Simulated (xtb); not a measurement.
**Run report: BSiHSOF₂ (charge +1), geometry relaxation (part 2 of 4)**

BSiHSOF₂, charge +1, multiplicity 2; GFN2-xTB (xtb 6.7.1). The starting geometry was optimised with GFN2-xTB. The settings are looser than a standard set-up, so the numbers are not reference values.

Geometry of the input (Å):
```
F  0.2479  -1.8007  1.6589
Si -0.1194  -1.1262  0.2596
F  0.0462  -2.3628  -0.7358
O  1.2967  -0.0868  -0.1020
B  0.2110  0.6640  -0.1806
S  -0.1490  2.3568  -0.5390
H  -1.4722  2.2878  -0.4069
```

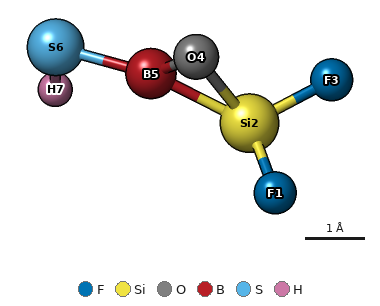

*The input geometry (ball-and-stick view, seen at a tilt; atoms are numbered from 1 in the order of the input).*

**Output, continued**
```
 iter      E             dE          RMSdq      gap      omega  full diag
   1    -19.9917754 -0.199918E+02  0.504E-01    3.60       0.0  T
   2    -19.9917742  0.117048E-05  0.310E-01    3.63       1.0  T
   3    -19.9914609  0.313300E-03  0.293E-01    3.56       1.0  T
   4    -19.9918438 -0.382864E-03  0.440E-02    3.61       1.0  T
   5    -19.9918459 -0.218077E-05  0.259E-02    3.61       1.5  T
   6    -19.9918472 -0.126972E-05  0.996E-03    3.61       3.8  T
   7    -19.9918472 -0.743346E-08  0.470E-03    3.61       8.0  T
   8    -19.9918472 -0.463663E-08  0.273E-03    3.61      13.8  T
   9    -19.9918473 -0.281502E-07  0.611E-04    3.61      61.9  T
  10    -19.9918473 -0.367052E-09  0.757E-05    3.61     499.3  T
     SCC iter.                  ...        0 min,  0.002 sec
     gradient                   ...        0 min,  0.001 sec
 * total energy  :   -19.9037620 Eh     change       -0.2714095E-03 Eh
   gradient norm :     0.0076184 Eh/α   predicted    -0.2113134E-03 ( -22.14%)
   displ. norm   :     0.0333465 α      lambda       -0.1615236E-03
   maximum displ.:     0.0189709 α      in ANC's #8, #4, #6, ...

........................................................................
.............................. CYCLE    7 ..............................
........................................................................

 iter      E             dE          RMSdq      gap      omega  full diag
   1    -19.9926950 -0.199927E+02  0.153E-01    3.60       0.0  T
   2    -19.9926965 -0.153860E-05  0.941E-02    3.61       1.0  T
   3    -19.9926905  0.600642E-05  0.953E-02    3.59       1.0  T
   4    -19.9927131 -0.225536E-04  0.171E-02    3.61       2.2  T
   5    -19.9927133 -0.262156E-06  0.950E-03    3.60       4.0  T
   6    -19.9927134 -0.684270E-07  0.615E-03    3.61       6.1  T
   7    -19.9927135 -0.469241E-07  0.340E-03    3.60      11.1  T
   8    -19.9927135 -0.305169E-07  0.707E-04    3.60      53.4  T
   9    -19.9927135 -0.993055E-10  0.207E-04    3.60     182.9  T
     SCC iter.                  ...        0 min,  0.002 sec
     gradient                   ...        0 min,  0.001 sec
 * total energy  :   -19.9038730 Eh     change       -0.1110051E-03 Eh
   gradient norm :     0.0040493 Eh/α   predicted    -0.8085230E-04 ( -27.16%)
   displ. norm   :     0.0248665 α      lambda       -0.7907802E-04
   maximum displ.:     0.0184242 α      in ANC's #9, #4, #8, ...

........................................................................
.............................. CYCLE    8 ..............................
........................................................................

 iter      E             dE          RMSdq      gap      omega  full diag
   1    -19.9935874 -0.199936E+02  0.105E-01    3.63       0.0  T
   2    -19.9935916 -0.414916E-05  0.573E-02    3.63       1.0  T
   3    -19.9935955 -0.391880E-05  0.428E-02    3.63       1.0  T
   4    -19.9935988 -0.326520E-05  0.140E-02    3.63       2.7  T
   5    -19.9935991 -0.369492E-06  0.564E-03    3.63       6.7  T
   6    -19.9935993 -0.171191E-06  0.246E-03    3.63      15.4  T
   7    -19.9935993 -0.254701E-07  0.121E-03    3.63      31.3  T
   8    -19.9935993 -0.249162E-08  0.383E-04    3.63      98.6  T
   9    -19.9935993 -0.735554E-10  0.707E-05    3.63     534.9  T
     SCC iter.                  ...        0 min,  0.002 sec
     gradient                   ...        0 min,  0.001 sec
 * total energy  :   -19.9039208 Eh     change       -0.4788238E-04 Eh
   gradient norm :     0.0024654 Eh/α   predicted    -0.3956351E-04 ( -17.37%)
   displ. norm   :     0.0124849 α      lambda       -0.1840082E-04
   maximum displ.:     0.0081025 α      in ANC's #3, #9, #8, ...

........................................................................
.............................. CYCLE    9 ..............................
........................................................................

 iter      E             dE          RMSdq      gap      omega  full diag
   1    -19.9938622 -0.199939E+02  0.387E-02    3.64       0.0  T
   2    -19.9938623 -0.100988E-06  0.284E-02    3.64       1.3  T
   3    -19.9938632 -0.805828E-06  0.177E-02    3.64       2.1  T
   4    -19.9938635 -0.383339E-06  0.754E-03    3.64       5.0  T
   5    -19.9938637 -0.185354E-06  0.295E-03    3.64      12.8  T
   6    -19.9938637  0.123475E-09  0.153E-03    3.64      24.7  T
   7    -19.9938637 -0.110179E-07  0.409E-04    3.64      92.5  T
   8    -19.9938637  0.246807E-10  0.149E-04    3.64     254.5  T
     SCC iter.                  ...        0 min,  0.002 sec
     gradient                   ...        0 min,  0.001 sec
 * total energy  :   -19.9039354 Eh     change       -0.1457258E-04 Eh
   gradient norm :     0.0018959 Eh/α   predicted    -0.9202985E-05 ( -36.85%)
   displ. norm   :     0.0440240 α      lambda       -0.3006258E-04
   maximum displ.:     0.0342566 α      in ANC's #3, #8, #9, ...

........................................................................
.............................. CYCLE   10 ..............................
........................................................................

 iter      E             dE          RMSdq      gap      omega  full diag
   1    -19.9940981 -0.199941E+02  0.119E-01    3.64       0.0  T
   2    -19.9940976  0.539671E-06  0.982E-02    3.66       1.0  T
   3    -19.9941066 -0.896873E-05  0.614E-02    3.64       1.0  T
   4    -19.9941091 -0.249636E-05  0.231E-02    3.65       1.6  T
   5    -19.9941111 -0.203024E-05  0.853E-03    3.65       4.4  T
   6    -19.9941112 -0.684900E-07  0.323E-03    3.65      11.7  T
   7    -19.9941112  0.644857E-08  0.170E-03    3.65      22.2  T
   8    -19.9941112 -0.146290E-07  0.498E-04    3.65      75.8  T
   9    -19.9941112 -0.434245E-09  0.101E-04    3.65     374.6  T
     SCC iter.                  ...        0 min,  0.002 sec
     gradient                   ...        0 min,  0.001 sec
 * total energy  :   -19.9039570 Eh     change       -0.2157169E-04 Eh
   gradient norm :     0.0019355 Eh/α   predicted    -0.1504578E-04 ( -30.25%)
   displ. norm   :     0.0106333 α      lambda       -0.6821890E-05
   maximum displ.:     0.0074660 α      in ANC's #3, #9, #6, ...

........................................................................
.............................. CYCLE   11 ..............................
........................................................................

 iter      E             dE          RMSdq      gap      omega  full diag
   1    -19.9937787 -0.199938E+02  0.440E-02    3.63       0.0  T
   2    -19.9937789 -0.237939E-06  0.286E-02    3.64       1.3  T
   3    -19.9937783  0.642565E-06  0.189E-02    3.63       2.0  T
   4    -19.9937791 -0.791317E-06  0.760E-03    3.64       5.0  T
   5    -19.9937792 -0.164411E-06  0.410E-03    3.63       9.2  T
   6    -19.9937793 -0.705354E-07  0.195E-03    3.63      19.4  T
   7    -19.9937793 -0.594008E-08  0.340E-04    3.63     111.0  T
   8    -19.9937793 -0.108152E-09  0.189E-04    3.63     199.9  T
     SCC iter.                  ...        0 min,  0.002 sec
     gradient                   ...        0 min,  0.001 sec
 * total energy  :   -19.9039639 Eh     change       -0.6877834E-05 Eh
   gradient norm :     0.0009819 Eh/α   predicted    -0.3412267E-05 ( -50.39%)
   displ. norm   :     0.0096064 α      lambda       -0.2538932E-05
   maximum displ.:     0.0080797 α      in ANC's #3, #6, #10, ...

........................................................................
.............................. CYCLE   12 ..............................
........................................................................

 iter      E             dE          RMSdq      gap      omega  full diag
   1    -19.9935574 -0.199936E+02  0.309E-02    3.63       0.0  T
   2    -19.9935575 -0.701201E-07  0.233E-02    3.63       1.6  T
   3    -19.9935566  0.920180E-06  0.125E-02    3.63       3.0  T
   4    -19.9935575 -0.976221E-06  0.465E-03    3.63       8.1  T
   5    -19.9935576 -0.829658E-07  0.165E-03    3.63      22.9  T
   6    -19.9935576 -0.502176E-10  0.461E-04    3.63      81.9  T
   7    -19.9935576 -0.520846E-09  0.161E-04    3.63     234.2  T
     SCC iter.                  ...        0 min,  0.002 sec
     gradient                   ...        0 min,  0.001 sec
 * total energy  :   -19.9039663 Eh     change       -0.2434823E-05 Eh
   gradient norm :     0.0006386 Eh/α   predicted    -0.1268418E-05 ( -47.91%)
   displ. norm   :     0.0074104 α      lambda       -0.9973231E-06
   maximum displ.:     0.0060841 α      in ANC's #3, #6, #4, ...

........................................................................
.............................. CYCLE   13 ..............................
........................................................................

 iter      E             dE          RMSdq      gap      omega  full diag
   1    -19.9934828 -0.199935E+02  0.235E-02    3.63       0.0  T
   2    -19.9934829 -0.154619E-07  0.153E-02    3.63       2.5  T
   3    -19.9934829  0.960749E-08  0.267E-03    3.62      14.2  T
   4    -19.9934829 -0.215914E-08  0.192E-03    3.63      19.7  T
   5    -19.9934829 -0.129344E-07  0.936E-04    3.63      40.4  T
   6    -19.9934829  0.410150E-09  0.477E-04    3.63      79.3  T
     SCC iter.                  ...        0 min,  0.001 sec
     gradient                   ...        0 min,  0.001 sec
 * total energy  :   -19.9039674 Eh     change       -0.1135917E-05 Eh
   gradient norm :     0.0006021 Eh/α   predicted    -0.4971282E-06 ( -56.24%)
   displ. norm   :     0.0096040 α      lambda       -0.1057275E-05
   maximum displ.:     0.0075069 α      in ANC's #3, #6, #4, ...

........................................................................
.............................. CYCLE   14 ..............................
........................................................................

 iter      E             dE          RMSdq      gap      omega  full diag
   1    -19.9934739 -0.199935E+02  0.337E-02    3.63       0.0  T
   2    -19.9934739 -0.278837E-07  0.199E-02    3.62       1.9  T
   3    -19.9934736  0.291445E-06  0.973E-03    3.63       3.9  T
   4    -19.9934739 -0.305145E-06  0.218E-03    3.62      17.4  T
   5    -19.9934739 -0.127365E-07  0.156E-03    3.62      24.3  T
   6    -19.9934739 -0.419572E-08  0.451E-04    3.62      83.8  T
   7    -19.9934739 -0.958821E-09  0.149E-04    3.62     254.3  T
     SCC iter.                  ...        0 min,  0.002 sec
     gradient                   ...        0 min,  0.001 sec
 * total energy  :   -19.9039684 Eh     change       -0.9464600E-06 Eh
   gradient norm :     0.0002963 Eh/α   predicted    -0.5307300E-06 ( -43.92%)
   displ. norm   :     0.0017236 α      lambda       -0.1294323E-06
   maximum displ.:     0.0010781 α      in ANC's #3, #4, #8, ...

   *** GEOMETRY OPTIMIZATION CONVERGED AFTER 14 ITERATIONS ***

------------------------------------------------------------------------
 total energy gain   :        -0.0078813 Eh       -4.9456 kcal/mol
 total RMSD          :         0.1753024 a0        0.0928 Å
 total power (kW/mol):        -1.4780232 (step) -333.8208 (real)
------------------------------------------------------------------------

 ANCopt (total)                0 d,  0 h,  0 min,  0.062 sec
 optimizer setup                ...        0 min,  0.000 sec (  0.111%)
 model hessian                  ...        0 min,  0.000 sec (  0.184%)
 ANC generation                 ...        0 min,  0.000 sec (  0.119%)
 coordinate transformation      ...        0 min,  0.000 sec (  0.094%)
 single point calculation       ...        0 min,  0.060 sec ( 96.586%)
 optimization log               ...        0 min,  0.001 sec (  1.247%)
 hessian update                 ...        0 min,  0.000 sec (  0.091%)
 rational function              ...        0 min,  0.001 sec (  1.018%)

================
 final structure:
================
7 C
 F Si O B S H
    1    1    2.21793143995210E-01   -1.78609088218841E+00    1.72193317932687E+00
    2    2    4.69167948293855E-02   -1.22868608477050E+00    2.71667310615855E-01
    3    1    5.71036028009901E-03   -2.37014282198650E+00   -7.95987507397103E-01
    4    3    1.25617241085648E+00   -9.83095527750097E-02   -9.43731062430060E-02
    5    4    1.81536805396230E-01    6.74535964596133E-01   -1.80180834766194E-01
    6    5   -1.55467344893939E-01    2.36402619143620E+00   -5.41311522724206E-01
    7    6   -1.49546217046346E+00    2.37656718568809E+00   -4.27546518812216E-01

 Bond Distances (Angstroems)
 ---------------------------
F1-Si2=1.5635        Si2-F1=1.5635        Si2-F3=1.5635        Si2-O4=1.6953        Si2-B5=1.9608        F3-Si2=1.5635
O4-Si2=1.6953        O4-B5=1.3265         B5-Si2=1.9608        B5-O4=1.3265         B5-S6=1.7602         S6-B5=1.7602
S6-H7=1.3449         H7-S6=1.3449
 O  B  Rav=1.3265 sigma=0.0000  Rmin=1.3265  Rmax=1.3265     1
 Si B  Rav=1.9608 sigma=0.0000  Rmin=1.9608  Rmax=1.9608     1
 Si O  Rav=1.6953 sigma=0.0000  Rmin=1.6953  Rmax=1.6953     1
 Si F  Rav=1.5635 sigma=0.0000  Rmin=1.5635  Rmax=1.5635     2
 S  H  Rav=1.3449 sigma=0.0000  Rmin=1.3449  Rmax=1.3449     1
 S  B  Rav=1.7602 sigma=0.0000  Rmin=1.7602  Rmax=1.7602     1

 selected bond angles (degree)
 --------------------
F3-Si2-F1=112.09               O4-Si2-F1=110.99               O4-Si2-F3=110.99               B5-Si2-F1=123.51
B5-Si2-F3=123.58               B5-Si2-O4= 41.76               B5-O4-Si2= 79.90               O4-B5-Si2= 58.34
S6-B5-Si2=164.97               S6-B5-O4=136.69                H7-S6-B5=100.51

 selected dihedral angles (degree)
 ---------------------------------
B5-O4-Si2-F1=242.73           B5-O4-Si2-F3=117.38           O4-B5-Si2-F1= 84.46           O4-B5-Si2-F3=275.63
S6-B5-Si2-F1=264.52           S6-B5-Si2-F3= 95.69           S6-B5-Si2-O4=180.06           S6-B5-O4-Si2=179.98
H7-S6-B5-Si2=359.97           H7-S6-B5-O4=180.05
           -------------------------------------------------
          |                Final Singlepoint                |
           -------------------------------------------------

          ...................................................
          :                      SETUP                      :
          :.................................................:
          :  # basis functions                  37          :
          :  # atomic orbitals                  35          :
          :  # shells                           15          :
          :  # electrons                        33          :
          :  max. iterations                   250          :
          :  Hamiltonian                  GFN2-xTB          :
          :  restarted?                      false          :
          :  GBSA solvation                  false          :
          :  PC potential                    false          :
          :  electronic temp.         5000.0000000     K    :
          :  accuracy                    1.0000000          :
          :  -> integral cutoff          0.2500000E+02      :
          :  -> integral neglect         0.1000000E-07      :
          :  -> SCF convergence          0.1000000E-05 Eh   :
          :  -> wf. convergence          0.1000000E-03 e    :
          :  Broyden damping             0.4000000          :
          :  net charge                          1          :
          :  unpaired electrons                  1          :
          ...................................................

 iter      E             dE          RMSdq      gap      omega  full diag
   1    -19.9934739 -0.199935E+02  0.510E-05    3.62       0.0  T
   2    -19.9934739 -0.472511E-12  0.332E-05    3.62    1138.9  T
   3    -19.9934739  0.140332E-11  0.252E-05    3.62    1502.8  T

   *** convergence criteria satisfied after 3 iterations ***

         #    Occupation            Energy/Eh            Energy/eV
      -------------------------------------------------------------
         1        2.0000           -1.1416675             -31.0664
       ...           ...                  ...                  ...
        11        1.9996           -0.7452482             -20.2792
        12        1.9995           -0.7422146             -20.1967
        13        1.9993           -0.7375283             -20.0692
        14        1.9979           -0.7210827             -19.6217
        15        1.9936           -0.7028953             -19.1268
        16        1.7247           -0.6385409             -17.3756
        17        1.2684           -0.6083687             -16.5546 (HOMO)
        18        0.0142           -0.4751679             -12.9300 (LUMO)
        19        0.0036           -0.4534397             -12.3387
        20        0.0000           -0.3796385             -10.3305
        21        0.0000           -0.3543565              -9.6425
        22        0.0000           -0.3450537              -9.3894
       ...           ...                  ...                  ...
        35                          0.8922919              24.2805
      -------------------------------------------------------------
                  HL-Gap            0.1332008 Eh            3.6246 eV
             Fermi-level           -0.5827484 Eh          -15.8574 eV
```

Time and hardware: the xtb run behind this (7 atoms in its input) took 0.27 s of wall time on one thread of Arm Neoverse V1. Command: `xtb geo.gen --chrg 1 -u 1 --input detailed.inp --ohess tight | tee out.txt`. The host was shared with other jobs, which can slow a run.
